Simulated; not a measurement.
Run report: WSi, single-point calculation

- system: WSi (Fm-3m, 2 atoms in the cell)
- method: DFT, PBE, PAW with the program's default frozen-core files, scalar-relativistic, no spin polarisation

Its volume is 0.68 times that of the source entry. It belongs to a series of runs on one base structure; here: volume scaled by 0.677, to set the pressure. Figures and captions count atoms from 1; the log counts them from 0 in places.

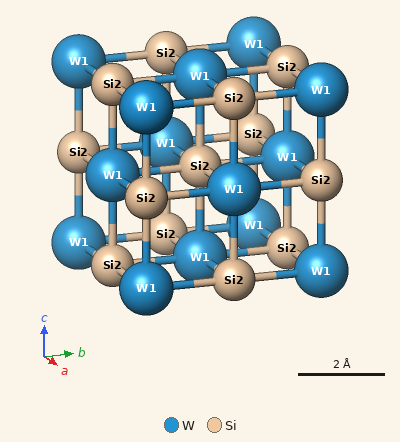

The input geometry (ball-and-stick view of the cell 4 times as large as that of the calculation, set on its symmetry axes, seen slightly off an axis; atoms are numbered from 1 in the order of the input). An atom can appear more than once, as a periodic image. Near neighbours in the periodic cell (some may lie outside the picture): W has 6 Si at 2.21 Å; Si has 6 W at 2.21 Å.

## Results in brief

```json
{"quantity": "outcome", "value": "converged"}
{"quantity": "space group (tolerance 0.01 Å)", "value": "Fm-3m (225)"}
{"quantity": "electrons treated", "value": "18"}
{"quantity": "free energy", "value": "−11015.7756 eV"}
{"quantity": "Fermi energy", "value": "24.776 eV"}
{"quantity": "pressure", "value": "161.36 GPa"}
{"quantity": "largest force (length of the vector)", "value": "under 0.001 eV/Å"}
{"quantity": "hardware", "value": "1 thread of Arm Neoverse V1, 24 GiB of memory available, shared host"}
{"quantity": "wall time", "value": "2.5 s"}
{"quantity": "peak memory", "value": "0.31 GiB"}
```

Spin–orbit coupling is left out, which matters for W. The cell is under a pressure of 161 GPa at this level, so it is not at its equilibrium volume.

## Input file
```yaml
crystal:
  lattice:
    - [0.0, 2.2068583649, 2.2068583649]
    - [2.2068583649, 0.0, 2.2068583649]
    - [2.2068583649, 2.2068583649, 0.0]
  atoms:
    - { symbol: W, position: [0.0, 0.0, 0.0] }
    - { symbol: Si, position: [0.5, 0.5, 0.5] }
kpoints:
  mp_grid: { grid: [15, 15, 15] }
scf:
  occupations: { method: fermi_dirac, width: 0.1 }
hamiltonian:
  xc: pbe
  pseudopotentials: { kind: paw }
output:
  forces: true
  stress: true
  eigenvalues: true
```

Run as:
```bash
dft run input.yaml --threads 1 --pin off --max-ram 3584MiB --backend cpu --events-out ev --progress --plain --runs-dir out
```

## Output
```
Engine: dft, aarch64-unknown-linux-gnu
Pseudopotentials: kind: paw
Pseudopotential: W, paw, valence charge 14, recommended cutoff 420 eV (normal), W.paw
Pseudopotential: Si, paw, valence charge 4, recommended cutoff 420 eV (normal), Si.paw
Functional definition: PBE
  parameter kappa = 0.804
  parameter beta = 0.06672455060314922
  exchange = pbe_x(kappa = kappa, mu = beta*pi^2/3)
  correlation = pbe_c(beta = beta)
Crystal: 2 atoms, lattice volume = 21.496 Å³
Basis set: ecut = 420 eV, 411 PW (Γ), exchange–correlation on 48×48×48 points (8 copies of the dense FFT grid, shifted against one another)
Bands: 13, of which v1, the nominal top of the filled ones, is band 9 counted from 1 (8 counted from 0)
Symmetry: 48 space group operations
Space group: Fm-3m (ITA 225), of the structure as read, at distance tolerance 2.8e-5 Å
k-points: 120 of 3375
Non-local potential: W, projectors of the file, l = 0: 3, l = 1: 2, l = 2: 2, l = 3: 1
Non-local potential: Si, projectors of the file, l = 0: 2, l = 1: 2, l = 2: 2
PAW form: soft (Blöchl's): semilocal exchange-correlation on the pseudo side does not see the compensation charge
PAW one-centre angular grid: W, 590 points (default); XC on 64 Gauss nodes
PAW one-centre angular grid: Si, 110 points (default); XC on 64 Gauss nodes
Initial density: superposition of atomic densities (neutral atoms: chi_scale 0, normalization atom), corrected by the library's trained network
Initial wavefunctions: pseudopotential atomic-orbital guess
Functional: x = pbe(κ = 0.804, μ = 0.2195149727645171), c = pbe(β = 0.06672455060314922)
SCF iter   1: F=—  HF=-11015.784496 eV  |F-HF|=—  |Δ(HF+E_count)|=         —  Δρ=1.37e-2  dr2=3.25e-2  ethr=1.77e-3  ⟨swp⟩=5.0  Hψ=9562  notcnv=0
preconditioner: auto → none  [metal: Δε(μ)=0.014 eV  Ē_g=10.105 eV  σ=0.100 eV  W_gap=0.04  n_scr=8 (ndim 8)  ℏωp=25.3 eV  f_vac=0.000  D(μ)=1.09/eV (n_scr^D=14)  sad-step TF]
SCF iter   2: F=—  HF=-11015.777236 eV  |F-HF|=—  |Δ(HF+E_count)|=   7.26e-3  Δρ=7.08e-3  dr2=7.44e-3  ethr=1.80e-4  ⟨swp⟩=1.0  Hψ=2520  notcnv=0
SCF iter   3: F=—  HF=-11015.775634 eV  |F-HF|=—  |Δ(HF+E_count)|=   1.60e-3  Δρ=6.45e-4  dr2=5.05e-5  ethr=4.13e-5  ⟨swp⟩=2.2  Hψ=2051  notcnv=0
SCF iter   4: F=—  HF=-11015.775649 eV  |F-HF|=—  |Δ(HF+E_count)|=   1.49e-5  Δρ=1.05e-4  dr2=2.11e-6  ethr=2.81e-7  ⟨swp⟩=2.0  Hψ=2200  notcnv=0
iter 5 did not close the SCF: its close was put off for the readings that it lacked (scf_convergence_deferred on its scf_iter line)
SCF iter   5: F=-11015.775648 eV  HF=-11015.775648 eV  |F-HF|=1.94e-9  |Δ(HF+E_count)|=   4.11e-7  Δρ=7.28e-6  dr2=3.53e-9  ethr=1.17e-8  ⟨swp⟩=2.0  Hψ=2171  notcnv=0
SCF iter   6: F=-11015.775648 eV  HF=-11015.775648 eV  |F-HF|=5.46e-12  |Δ(HF+E_count)|=   2.01e-9  Δρ=6.80e-7  dr2=4.68e-11  ethr=1.96e-11  ⟨swp⟩=2.1  Hψ=5449  notcnv=0
SCF 1 converged in 6 iterations: F = -11015.775648 eV  dr2 = 4.68e-11
  greatest PAW one-centre occupation: 0.999 electrons in one spin orbital (limit 2), on the W atom at site 0 (counted from 0), in its partial waves of l = 0
```

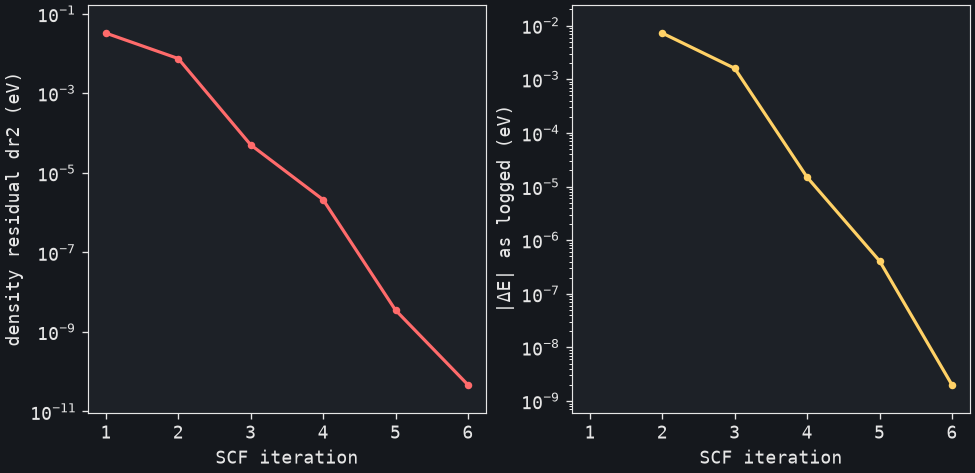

Convergence of the self-consistent field: density residual dr2 and size of the energy change against the SCF iteration. The residual falls at every step.

```
SCF converged after 6 iterations
Free energy (F): -11015.775648 eV
Harris-Foulkes:  -11015.775648 eV  (|F-HF|=5.46e-12)
Internal energy: -11015.739273 eV  (E = F + TS)
E sigma→0 (E₀):  -11015.757461 eV
Entropy (-TS):   -0.036376 eV (-18.188 meV/atom)
Fermi energy:    24.775953 eV
--- Per-component energies (eV) ---
  E_band       = 7.461892
  E_kinetic    = 525.358143
  E_local      = -637.044718  (includes V_loc(G=0)·N_el)
  E_nonlocal   = 35.371093
  E_hartree    = 258.110238
  E_xc         = -333.982020
  E_vxc        = -301.048420  (∫ρ·V_xc dr)
  E_paw        = -9078.910873  (= ΣΔE_a)
  E_vpaw       = -131.394511  (= ΣTr[D̂ρ^β])
  E_aug_tail   = -0.000067  (compensation charges beyond the density's cutoff)
  E_ewald      = -1784.641068
  E_smearing   = -0.036376  (= −TS)
  E_closure    = 0.000000  (closes the sum)
  Σ components = -11015.775648   (vs F -11015.775648, Δ=0.00e0)
--- Forces (eV/Å), atoms counted from 1 ---
  atom   1  W     -0.00000000     0.00000000    -0.00000000
  atom   2  Si    -0.00000000     0.00000000    -0.00000000
  max |Σ_I F_I| component: 2.73e-30 eV/Å
--- Stress (GPa, compression-positive) ---
      161.364236       0.000000      -0.000000
        0.000000     161.364236       0.000000
       -0.000000      -0.000000     161.364236
  P = ⅓ Tr σ = 161.3642 GPa (1613.642 kbar)
--- Band table (eV; the first three rows and the last of 120) ---
  k-point 0: bands = ["-49.1440", "-13.5523", "-13.5523", "-13.5523", "9.7512", "20.8991", "20.8991", "20.8991", "22.1411", "22.1411", "28.4714", "28.4714", "28.4714"]
  k-point 1: bands = ["-49.1423", "-13.5832", "-13.5565", "-13.5565", "9.9001", "20.7124", "20.9584", "20.9584", "21.9870", "21.9870", "28.3719", "28.8582", "28.8582"]
  k-point 2: bands = ["-49.1372", "-13.6695", "-13.5681", "-13.5681", "10.3347", "20.2214", "20.8996", "20.8996", "21.8905", "21.8905", "28.0931", "29.8798", "29.8798"]
  k-point 119: bands = ["-49.0920", "-13.9904", "-13.9643", "-13.8016", "14.6462", "18.2082", "18.6467", "19.5191", "25.6806", "26.5071", "27.1901", "27.6874", "31.0939"]
```
